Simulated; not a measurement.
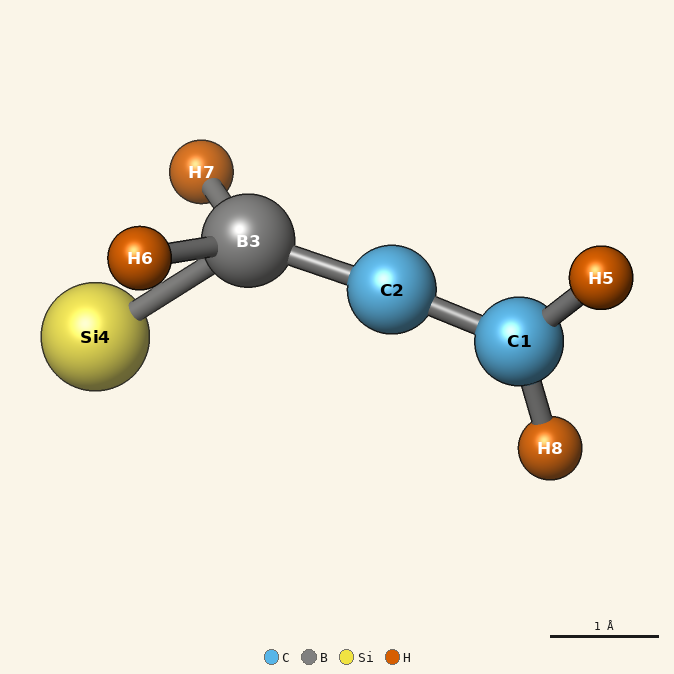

Numbered structure. Charge +1, singlet. Computed geometry: PBE0-D4/def2-TZVP optimisation. No frequency run is at hand to confirm it as a minimum.

Estimate the angles C2–C1–H5, C2–C1–H8, H5–C1–H8, C1–C2–B3, C2–B3–Si4, C2–B3–H6, Si4–B3–H6, H6–B3–H7.

```tsv
angle	degrees
C2–C1–H5	119.9
C2–C1–H8	122.7
H5–C1–H8	117.5
C1–C2–B3	176.3
C2–B3–Si4	128.7
C2–B3–H6	127.3
Si4–B3–H6	67.5
H6–B3–H7	105.5
```

The PBE0-D4/def2-TZVP run behind this (8 atoms in its input) took 19 s on 2 threads of Intel Xeon Platinum 8488C. The host was shared, and the program was a development build.
